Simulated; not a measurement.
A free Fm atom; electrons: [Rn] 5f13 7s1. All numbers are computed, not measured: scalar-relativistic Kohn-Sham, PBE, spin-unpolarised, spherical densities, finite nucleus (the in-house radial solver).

Wanted: the electron density ρ(r) on a logarithmic scale.

The density falls from 4.7×10⁶ electrons/bohr³ at the inner end (r = 0.00050 bohr) to 0.001 at r = 4.67 bohr, a common measure of the size of an atom or ion. The steps in the slope mark the shells; the radial density has its minima at 0.015, 0.066, 0.18 and 0.53 bohr.

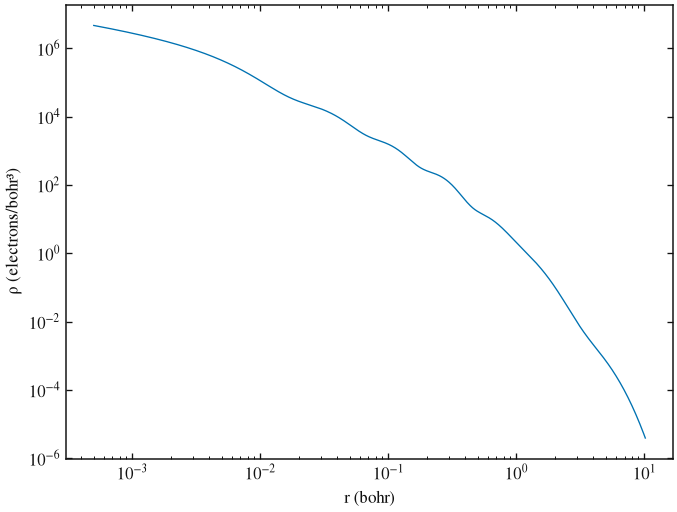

The run behind this took 0.72 s of wall time on one thread (processor not recorded).
